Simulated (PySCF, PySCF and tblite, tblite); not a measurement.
**C₈H₁₃B: a path driven as a shift of bonds, and NMR exchange**

Aim: the barrier and rate of a shift of bonds in C₈H₁₃B (`CB(C)[C@H]1C=CC(C)=C1`), and what it does to NMR lines.

Programs: PySCF 2.14.0 with density-fitted response routines of our own, and tblite 0.8.0. All values are computed, except where a source is named. Atoms count from 0 throughout.

### 1 The molecule as given

22 atoms, charge 0, multiplicity 1; geometry from: force field or distance geometry start.

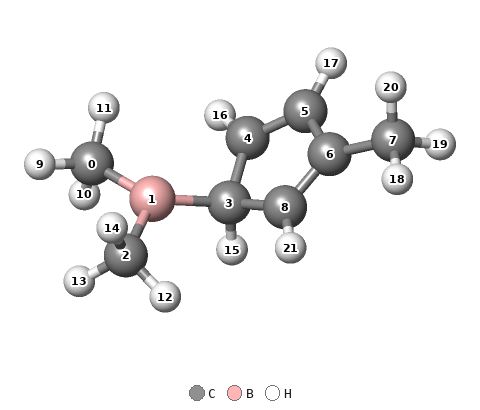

The starting geometry (carbon grey, boron pink, hydrogen white), atoms numbered.

### 2 GFN2-xTB relaxation, start minimum

What the job is given:

```
{"job": {"xc": "GFN2-xTB", "basis": "xTB", "kind": "relax"}, "charge": 0, "multiplicity": 1}
C     -2.628900     0.780000     0.266400
B     -1.484700    -0.264300    -0.044700
C     -1.962900    -1.795500    -0.094800
C     -0.210800     0.230200    -0.846000
C      0.214900     1.567800    -0.422500
C      1.467800     1.496100    -0.008600
C      1.968600     0.136200    -0.099600
C      3.344300    -0.333600     0.295100
C      0.990100    -0.603400    -0.578200
H     -3.485500     0.332000     0.815000
H     -3.056400     1.167200    -0.708700
H     -2.260100     1.626500     0.875100
H     -1.362600    -2.356600    -0.812400
H     -2.994000    -1.753600    -0.520000
H     -1.941000    -2.203300     0.912700
H     -0.447800     0.186900    -1.917500
H     -0.372000     2.480300    -0.457300
H      2.041500     2.342700     0.356400
H      3.437900    -1.429100     0.184700
H      4.062800     0.162000    -0.387300
H      3.574400    -0.072500     1.338300
H      1.094100    -1.676600    -0.747200
```

Run with:

```console
> OMP_NUM_THREADS=1 python ens_run.py task.json out
```

This one command runs the whole study; its stages follow in the order run.

Output:

```text
step      E/eV     max force
  0    -678.28069    1.823
  1    -678.44084    1.371
  2    -678.54424    0.875
  3    -678.59863    0.447
  4    -678.62399    0.408
  5    -678.64457    0.341
  6    -678.65680    0.275
  7    -678.66727    0.302
  8    -678.67720    0.276
  9    -678.68559    0.201
 10    -678.69155    0.187
 11    -678.69609    0.218
 12    -678.70021    0.199
 13    -678.70334    0.110
 14    -678.70553    0.107
 15    -678.70751    0.108
 16    -678.70959    0.126
 17    -678.71138    0.093
 18    -678.71259    0.067
 19    -678.71335    0.061
 20    -678.71391    0.077
 21    -678.71438    0.060
 22    -678.71483    0.045
 23    -678.71532    0.063
 24    -678.71585    0.070
 25    -678.71633    0.061
 26    -678.71665    0.034
 27    -678.71687    0.027
 28    -678.71705    0.031
 29    -678.71722    0.033
 30    -678.71741    0.034
 31    -678.71765    0.042
 32    -678.71794    0.042
 33    -678.71828    0.045
 34    -678.71864    0.056
 35    -678.71908    0.061
 36    -678.71965    0.069
 37    -678.72026    0.059
 38    -678.72080    0.047
 39    -678.72126    0.051
 40    -678.72182    0.061
 41    -678.72261    0.067
 42    -678.72360    0.094
 43    -678.72456    0.089
 44    -678.72531    0.060
 45    -678.72590    0.066
 46    -678.72640    0.056
 47    -678.72676    0.034
 48    -678.72701    0.037
 49    -678.72725    0.041
 50    -678.72755    0.049
 51    -678.72791    0.049
 52    -678.72831    0.040
 53    -678.72879    0.055
 54    -678.72929    0.063
 55    -678.72997    0.060
 56    -678.73061    0.055
 57    -678.73104    0.035
 58    -678.73134    0.038
 59    -678.73159    0.040
 60    -678.73178    0.038
 61    -678.73198    0.029
 62    -678.73219    0.032
 63    -678.73240    0.034
 64    -678.73259    0.036
 65    -678.73278    0.033
 66    -678.73296    0.038
 67    -678.73319    0.047
 68    -678.73346    0.046
 69    -678.73378    0.042
 70    -678.73410    0.053
 71    -678.73444    0.055
 72    -678.73480    0.047
 73    -678.73514    0.042
 74    -678.73541    0.036
 75    -678.73561    0.037
 76    -678.73575    0.035
 77    -678.73591    0.030
 78    -678.73605    0.031
 79    -678.73618    0.032
 80    -678.73627    0.026
 81    -678.73636    0.019
 82    -678.73641    0.019
 83    -678.73646    0.019
 84    -678.73652    0.018
 85    -678.73659    0.019
 86    -678.73666    0.018
 87    -678.73673    0.017
 88    -678.73680    0.025
 89    -678.73689    0.029
 90    -678.73700    0.029
 91    -678.73712    0.025
 92    -678.73724    0.022
 93    -678.73734    0.020
 94    -678.73742    0.017
 95    -678.73748    0.015
 96    -678.73753    0.015
 97    -678.73759    0.017
 98    -678.73765    0.019
 99    -678.73773    0.022
100    -678.73783    0.023
101    -678.73796    0.026
102    -678.73810    0.025
103    -678.73826    0.027
104    -678.73843    0.031
105    -678.73861    0.035
106    -678.73876    0.027
107    -678.73890    0.026
108    -678.73903    0.021
109    -678.73915    0.026
110    -678.73928    0.028
111    -678.73939    0.020
112    -678.73945    0.012
113    -678.73948    0.011
114    -678.73950    0.011
115    -678.73953    0.011
116    -678.73957    0.015
117    -678.73963    0.017
118    -678.73970    0.019
119    -678.73978    0.022
120    -678.73990    0.025
121    -678.74007    0.032
122    -678.74031    0.038
123    -678.74064    0.047
124    -678.74107    0.052
125    -678.74162    0.050
126    -678.74231    0.058
127    -678.74325    0.067
128    -678.74434    0.083
129    -678.74564    0.112
130    -678.74694    0.094
131    -678.74808    0.171
132    -678.75017    0.132
133    -678.75188    0.108
134    -678.75526    0.111
135    -678.75681    0.175
136    -678.75781    0.152
137    -678.76031    0.122
138    -678.76252    0.104
139    -678.76481    0.142
140    -678.76756    0.119
141    -678.76985    0.110
142    -678.77156    0.143
143    -678.77298    0.197
144    -678.77538    0.112
145    -678.77687    0.085
146    -678.77883    0.082
147    -678.78010    0.080
148    -678.78099    0.091
149    -678.78179    0.053
150    -678.78257    0.049
151    -678.78324    0.052
152    -678.78370    0.070
153    -678.78404    0.046
154    -678.78432    0.056
155    -678.78463    0.053
156    -678.78502    0.041
157    -678.78533    0.028
158    -678.78552    0.025
159    -678.78565    0.022
160    -678.78578    0.024
161    -678.78590    0.025
162    -678.78600    0.024
163    -678.78610    0.023
164    -678.78620    0.020
165    -678.78630    0.021
166    -678.78641    0.024
167    -678.78650    0.021
168    -678.78656    0.014
169    -678.78661    0.010
170    -678.78664    0.010
171    -678.78666    0.009
172    -678.78668    0.007
173    -678.78669    0.007
174    -678.78670    0.008
175    -678.78672    0.008
176    -678.78673    0.008
177    -678.78675    0.011
178    -678.78676    0.009
179    -678.78677    0.007
180    -678.78679    0.006
181    -678.78680    0.006
182    -678.78681    0.008
183    -678.78682    0.007
184    -678.78683    0.009
185    -678.78685    0.011
186    -678.78688    0.012
187    -678.78691    0.011
188    -678.78694    0.012
189    -678.78696    0.010
190    -678.78699    0.009
191    -678.78701    0.010
192    -678.78703    0.009
193    -678.78705    0.008
194    -678.78707    0.008
195    -678.78709    0.009
196    -678.78711    0.010
197    -678.78713    0.009
198    -678.78716    0.009
199    -678.78718    0.010
200    -678.78720    0.009
201    -678.78721    0.008
202    -678.78723    0.008
203    -678.78725    0.008
204    -678.78727    0.007
205    -678.78728    0.006
206    -678.78729    0.006
207    -678.78729    0.006
208    -678.78730    0.005
209    -678.78730    0.006
210    -678.78731    0.005
211    -678.78731    0.005
212    -678.78732    0.005
213    -678.78733    0.005
214    -678.78733    0.005
215    -678.78734    0.008
216    -678.78735    0.011
217    -678.78737    0.012
218    -678.78739    0.010
219    -678.78742    0.011
220    -678.78745    0.011
221    -678.78748    0.015
222    -678.78750    0.016
223    -678.78753    0.014
224    -678.78755    0.015
225    -678.78757    0.016
226    -678.78759    0.010
227    -678.78761    0.007
228    -678.78762    0.009
229    -678.78763    0.007
230    -678.78764    0.005
231    -678.78764    0.004
232    -678.78765    0.005
233    -678.78765    0.005
234    -678.78766    0.006
235    -678.78766    0.005
236    -678.78766    0.005
237    -678.78767    0.004
238    -678.78767    0.004
239    -678.78767    0.004
240    -678.78767    0.005
241    -678.78768    0.006
242    -678.78768    0.005
243    -678.78768    0.003
244    -678.78769    0.004
245    -678.78769    0.005
246    -678.78769    0.005
247    -678.78769    0.004
248    -678.78770    0.004
249    -678.78770    0.003
250    -678.78770    0.005
251    -678.78771    0.006
252    -678.78771    0.005
253    -678.78772    0.005
254    -678.78772    0.005
255    -678.78773    0.009
256    -678.78775    0.011
257    -678.78776    0.010
258    -678.78778    0.012
259    -678.78779    0.021
260    -678.78781    0.010
261    -678.78783    0.007
262    -678.78786    0.011
263    -678.78787    0.008
264    -678.78789    0.011
265    -678.78791    0.017
266    -678.78792    0.018
267    -678.78795    0.009
268    -678.78797    0.010
269    -678.78801    0.017
270    -678.78805    0.024
271    -678.78808    0.014
272    -678.78812    0.022
273    -678.78816    0.014
274    -678.78820    0.015
275    -678.78826    0.013
276    -678.78830    0.011
277    -678.78832    0.025
278    -678.78832    0.017
279    -678.78835    0.013
280    -678.78837    0.014
281    -678.78839    0.016
282    -678.78842    0.014
283    -678.78843    0.014
284    -678.78846    0.009
285    -678.78848    0.018
286    -678.78851    0.012
287    -678.78853    0.013
288    -678.78858    0.012
289    -678.78861    0.014
290    -678.78864    0.016
291    -678.78867    0.016
292    -678.78869    0.015
293    -678.78872    0.012
294    -678.78875    0.011
295    -678.78877    0.009
296    -678.78880    0.016
297    -678.78882    0.019
298    -678.78885    0.015
299    -678.78887    0.014
300    -678.78890    0.012
301    -678.78891    0.009
302    -678.78894    0.010
303    -678.78897    0.011
304    -678.78899    0.012
305    -678.78902    0.012
306    -678.78896    0.048
307    -678.78906    0.009
308    -678.78908    0.007
309    -678.78910    0.014
310    -678.78911    0.010
311    -678.78913    0.009
312    -678.78915    0.009
313    -678.78916    0.008
314    -678.78917    0.008
315    -678.78919    0.010
316    -678.78920    0.008
317    -678.78921    0.009
318    -678.78922    0.006
319    -678.78923    0.006
320    -678.78924    0.008
321    -678.78925    0.008
322    -678.78925    0.007
323    -678.78926    0.006
324    -678.78927    0.007
325    -678.78929    0.009
326    -678.78930    0.008
327    -678.78931    0.009
328    -678.78932    0.006
329    -678.78932    0.008
330    -678.78933    0.006
331    -678.78934    0.004
332    -678.78934    0.003
333    -678.78934    0.003
334    -678.78935    0.003
```

Gain 0.509 eV; displacement 0.95 Å root mean square.

### 3 Relaxed scan, to the middle

What the job is given:

```
{"job": {"xc": "GFN2-xTB", "basis": "xTB", "coordinate": [["d", [1, 3], 1], ["d", [1, 8], -1]], "kind": "drive"}, "charge": 0, "multiplicity": 1}
C     -1.701871     0.449146     1.032126
B     -1.433020    -0.372450    -0.282812
C     -2.338852    -1.602996    -0.676434
C     -0.233466     0.025388    -1.261852
C      0.165697     1.449792    -1.186924
C      1.283301     1.571395    -0.448827
C      1.737982     0.262192    -0.046803
C      2.966053     0.022881     0.764161
C      0.888765    -0.659773    -0.548023
H     -2.013024    -0.177511     1.865739
H     -2.520987     1.147976     0.856837
H     -0.848977     1.043486     1.351192
H     -1.781604    -2.396161    -1.171200
H     -3.093694    -1.275174    -1.392657
H     -2.874148    -2.040479     0.163026
H     -0.393765    -0.334435    -2.277153
H     -0.411605     2.243149    -1.626425
H      1.790507     2.485269    -0.191183
H      3.133103    -1.042625     0.903580
H      3.837427     0.454526     0.271991
H      2.870461     0.492643     1.743413
H      0.961307    -1.726852    -0.442815
```

Output:

```text
point  coordinate     E/eV
  0     -0.611     -678.77950
  1     -0.461     -678.76088
  2     -0.305     -678.74566
  3     -0.152     -678.74139
  4     -0.002     -678.73686
```

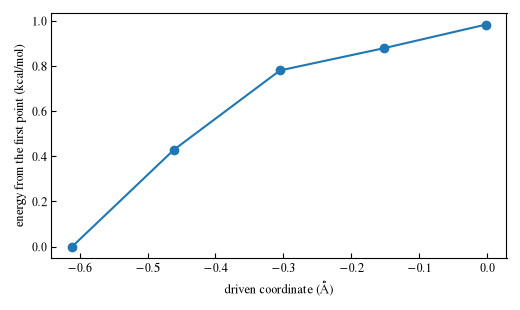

Energy along the scan.

### 4 Relaxed scan, from the middle, back

What the job is given:

```
{"job": {"xc": "GFN2-xTB", "basis": "xTB", "coordinate": [["d", [1, 3], 1], ["d", [1, 8], -1]], "kind": "drive"}, "charge": 0, "multiplicity": 1}
C     -1.395441     0.507338     1.024817
B     -1.031178    -0.418844    -0.212423
C     -1.999242    -1.647264    -0.517232
C     -0.229947     0.197251    -1.614717
C      0.192876     1.532832    -1.430615
C      1.202808     1.569661    -0.485124
C      1.490787     0.270449    -0.068399
C      2.519326    -0.112910     0.936081
C      0.608297    -0.620477    -0.727603
H     -1.392138    -0.068880     1.949268
H     -2.403122     0.907888     0.922183
H     -0.724202     1.350289     1.166312
H     -1.615808    -2.333747    -1.268834
H     -2.963120    -1.288915    -0.877981
H     -2.214335    -2.228451     0.377655
H     -0.707026    -0.158726    -2.510227
H     -0.242822     2.389004    -1.914012
H      1.682754     2.457811    -0.113221
H      2.547667    -1.191766     1.073180
H      3.502530     0.227568     0.608480
H      2.315025     0.356805     1.898665
H      0.830787    -1.662725    -0.877321
```

Output:

```text
point  coordinate     E/eV
  0     -0.097     -678.74047
  1     -0.191     -678.74302
  2     -0.287     -678.74913
  3     -0.380     -678.75304
  4     -0.479     -678.76769
  5     -0.565     -678.77122
  6     -0.662     -678.78031
  7     -0.745     -678.77301
```

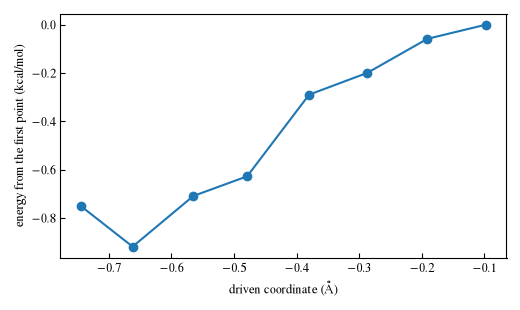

Energy along the scan.

### 5 Relaxed scan, from the middle, on

job is that of step 4.

Output:

```text
point  coordinate     E/eV
  0      0.093     -678.73537
  1      0.188     -678.73530
  2      0.285     -678.74050
  3      0.380     -678.74642
  4      0.479     -678.76227
  5      0.570     -678.77348
  6      0.665     -678.78322
  7      0.757     -678.78759
```

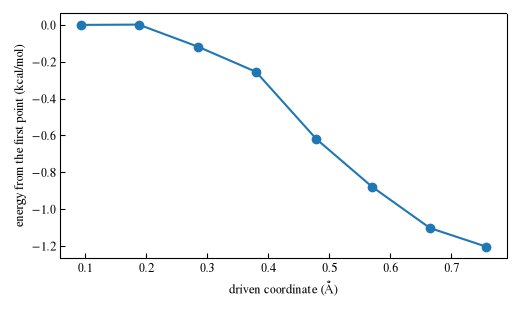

Energy along the scan.

### 6 Nudged elastic band, leg 1

What the job is given:

```
{"job": {"xc": "GFN2-xTB", "basis": "xTB", "kind": "neb"}, "charge": 0, "multiplicity": 1}
C     -1.740046     0.479621     0.996834
B     -1.433774    -0.371492    -0.291392
C     -2.301631    -1.637203    -0.656996
C     -0.236747     0.040579    -1.266122
C      0.165778     1.463243    -1.180750
C      1.283787     1.576640    -0.442204
C      1.735451     0.263376    -0.049733
C      2.963956     0.016416     0.758289
C      0.883698    -0.653070    -0.556559
H     -2.154497    -0.106870     1.814115
H     -2.484962     1.239079     0.754997
H     -0.868865     1.015617     1.366776
H     -1.780822    -2.354232    -1.287915
H     -3.177466    -1.312082    -1.220498
H     -2.679944    -2.166632     0.214790
H     -0.395822    -0.311648    -2.284253
H     -0.409159     2.261463    -1.614602
H      1.793083     2.487357    -0.177791
H      3.132353    -1.050172     0.887357
H      3.834959     0.453897     0.270677
H      2.867958     0.476601     1.742005
H      0.953603    -1.720965    -0.458735
```

Output:

```text
image   E - E0 / eV
  0       0.0000
  1       0.0162
  2       0.0464
  3       0.0370
  4       0.0027
  5      -0.0113
  6      -0.0159
```

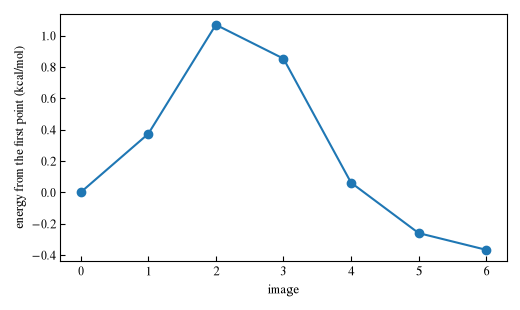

Energy along the band.

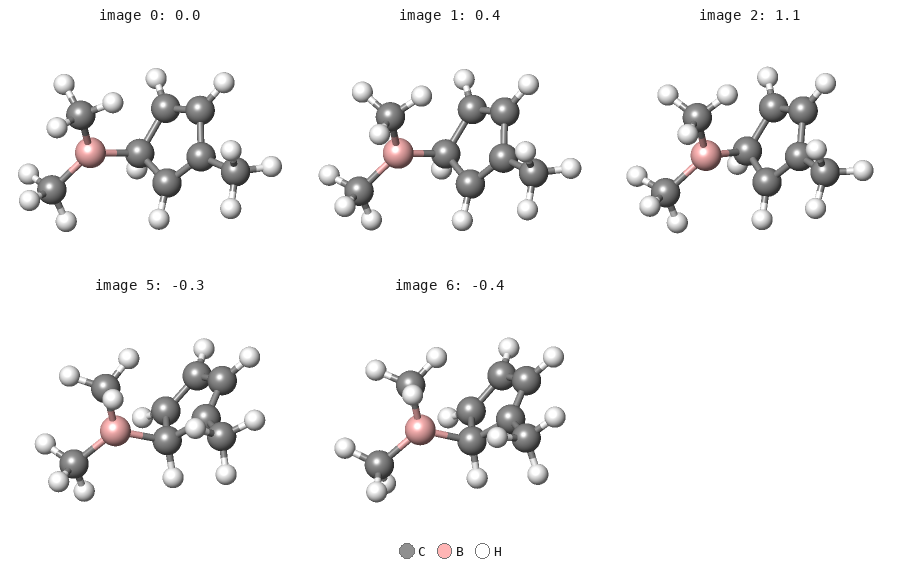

Images along the band, with energies in kcal/mol.

### 7 Saddle search, leg 1

What the job is given:

```
{"job": {"xc": "GFN2-xTB", "basis": "xTB", "kind": "saddle"}, "charge": 0, "multiplicity": 1}
C     -1.414737     0.514923     1.129349
B     -1.134126    -0.355503    -0.165478
C     -2.030316    -1.644907    -0.409937
C     -0.255973     0.170701    -1.443871
C      0.181321     1.537699    -1.273062
C      1.205351     1.573107    -0.373518
C      1.524590     0.250858     0.029303
C      2.552286    -0.106062     1.044644
C      0.684161    -0.626876    -0.630986
H     -1.382836    -0.096887     2.029943
H     -2.417510     0.939341     1.084431
H     -0.722071     1.340720     1.270872
H     -1.617722    -2.327253    -1.149220
H     -3.020199    -1.356113    -0.763966
H     -2.192649    -2.211952     0.504332
H     -0.615614    -0.177445    -2.399091
H     -0.299842     2.382436    -1.733414
H      1.693610     2.455495     0.001045
H      2.587624    -1.181690     1.199947
H      3.538749     0.238518     0.736224
H      2.317069     0.373036     1.995574
H      0.818834    -1.692143    -0.683121
```

Output:

```text
step      E/eV     max force
  0    -678.74261   0.0564
  1    -678.74389   0.1382
  2    -678.74406   0.0481
  3    -678.74479   0.0394
  4    -678.74357   0.1293
  5    -678.74466   0.0158
  6    -678.74463   0.0250
  7    -678.74432   0.0581
  8    -678.74459   0.0162
  9    -678.74449   0.0193
 10    -678.74438   0.0226
 11    -678.74427   0.0182
 12    -678.74403   0.0325
 13    -678.74371   0.0346
 14    -678.74337   0.0537
 15    -678.74299   0.0374
 16    -678.74313   0.0396
 17    -678.74286   0.0793
 18    -678.74316   0.0185
 19    -678.74309   0.0274
 20    -678.74307   0.0309
 21    -678.74310   0.0250
 22    -678.74312   0.0384
 23    -678.74322   0.0125
 24    -678.74316   0.0572
 25    -678.74328   0.0073
 26    -678.74331   0.0099
 27    -678.74332   0.0014
lowest wavenumbers (cm-1): -67.1 61.0 87.1 121.4 152.8 173.5
```

Point group C1; 1 imaginary mode, 67i cm⁻¹, carried by B1, C3, H20, H19. Steps downhill from it reached both ends.

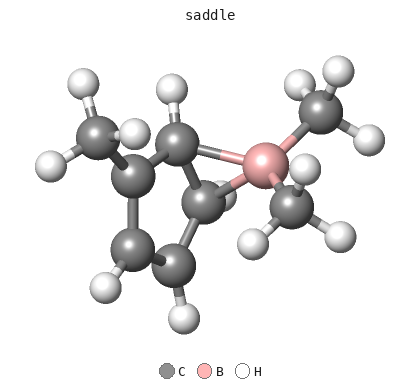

The saddle point.

### 8 Shieldings, start: revPBE/pcSseg-1 in cyclohexane

What the job is given:

```
{"job": {"kind": "nmr", "xc": "revPBE", "basis": "pcSseg-1", "solvent": "cyclohexane", "pop": false}, "charge": 0, "multiplicity": 1}
C     -1.701871     0.449146     1.032126
B     -1.433020    -0.372450    -0.282812
C     -2.338852    -1.602996    -0.676434
C     -0.233466     0.025388    -1.261852
C      0.165697     1.449792    -1.186924
C      1.283301     1.571395    -0.448827
C      1.737982     0.262192    -0.046803
C      2.966053     0.022881     0.764161
C      0.888765    -0.659773    -0.548023
H     -2.013024    -0.177511     1.865739
H     -2.520987     1.147976     0.856837
H     -0.848977     1.043486     1.351192
H     -1.781604    -2.396161    -1.171200
H     -3.093694    -1.275174    -1.392657
H     -2.874148    -2.040479     0.163026
H     -0.393765    -0.334435    -2.277153
H     -0.411605     2.243149    -1.626425
H      1.790507     2.485269    -0.191183
H      3.133103    -1.042625     0.903580
H      3.837427     0.454526     0.271991
H      2.870461     0.492643     1.743413
H      0.961307    -1.726852    -0.442815
```

Output:

```text
coarse grid: 17840 points
cycle   1  E = -337.1482176303  dE =  8.401e-01  |g| = 7.718e-01  |ddm| = 4.302e+00
cycle   2  E = -336.9746342196  dE =  1.736e-01  |g| = 1.103e+00  |ddm| = 1.926e+00
cycle   3  E = -337.3129555749  dE = -3.383e-01  |g| = 7.380e-02  |ddm| = 1.303e+00
cycle   4  E = -337.3138672595  dE = -9.117e-04  |g| = 4.196e-02  |ddm| = 1.357e-01
cycle   5  E = -337.3142486242  dE = -3.814e-04  |g| = 1.692e-02  |ddm| = 5.254e-02
cycle   6  E = -337.3143136568  dE = -6.503e-05  |g| = 7.119e-03  |ddm| = 2.234e-02
cycle   7  E = -337.3143265797  dE = -1.292e-05  |g| = 1.109e-03  |ddm| = 7.117e-03
cycle   8  E = -337.3143268743  dE = -2.946e-07  |g| = 4.200e-04  |ddm| = 1.668e-03
final grid: 170712 points
cycle   9  E = -337.3715138783  dE = -7.536e-05  |g| = 1.541e-02  |ddm| = 6.511e-02
cycle  10  E = -337.3714461195  dE =  6.776e-05  |g| = 2.217e-02  |ddm| = 3.734e-02
cycle  11  E = -337.3715776001  dE = -1.315e-04  |g| = 1.273e-03  |ddm| = 2.328e-02
cycle  12  E = -337.3715779170  dE = -3.169e-07  |g| = 5.840e-04  |ddm| = 1.869e-03
cycle  13  E = -337.3715780014  dE = -8.438e-08  |g| = 1.913e-04  |ddm| = 6.853e-04
cycle  14  E = -337.3715780101  dE = -8.763e-09  |g| = 5.893e-05  |ddm| = 2.093e-04
cycle  15  E = -337.3715780110  dE = -8.687e-10  |g| = 1.361e-05  |ddm| = 6.742e-05
converged SCF energy = -337.3715780110

GIAO shielding tensors (ppm)
atom      isotropic    diamagn.    paramagn.     s11        s22        s33       span
  0 C      174.554     251.141     -76.587    157.616    178.215    187.832     30.215
  1 B       18.567     189.796    -171.228    -48.222     -9.082    113.006    161.228
  2 C      167.008     251.157     -84.149    148.102    167.976    184.945     36.843
  3 C      113.071     252.448    -139.377     84.710    118.486    136.018     51.308
  4 C       35.897     254.109    -218.211    -64.925     21.897    150.720    215.645
  5 C       44.315     251.184    -206.869    -46.172     43.638    135.478    181.650
  6 C       30.104     261.591    -231.487    -62.401     13.364    139.349    201.750
  7 C      163.505     244.880     -81.375    149.900    156.225    184.389     34.488
  8 C       63.038     255.725    -192.687    -20.944     70.002    140.056    161.000
  9 H       31.433      31.325       0.108     27.917     29.271     37.110      9.193
 10 H       31.716      29.950       1.766     27.484     29.814     37.849     10.365
 11 H       31.725      33.177      -1.452     26.201     33.036     35.939      9.738
 12 H       30.498      31.730      -1.232     27.136     30.064     34.293      7.157
 13 H       31.005      29.061       1.944     27.649     28.845     36.521      8.872
 14 H       30.753      30.520       0.233     27.148     29.393     35.719      8.571
 15 H       27.517      32.412      -4.895     24.011     26.796     31.744      7.733
 16 H       24.825      33.103      -8.279     23.698     24.327     26.449      2.750
 17 H       24.774      33.657      -8.883     23.791     23.833     26.696      2.905
 18 H       29.529      29.522       0.008     24.916     29.312     34.360      9.444
 19 H       29.414      26.695       2.719     25.416     27.389     35.437     10.020
 20 H       29.407      28.926       0.481     25.528     27.659     35.034      9.505
 21 H       26.209      36.213     -10.004     24.031     25.946     28.649      4.618
```

It took 31 s on 1 thread of Arm Neoverse V1, shared host; peak memory 0.94 GiB.

Key values: HOMO -5.20 eV, LUMO -1.44 eV; dipole 0.06 D.

(Part 1 of 2 ends here.)
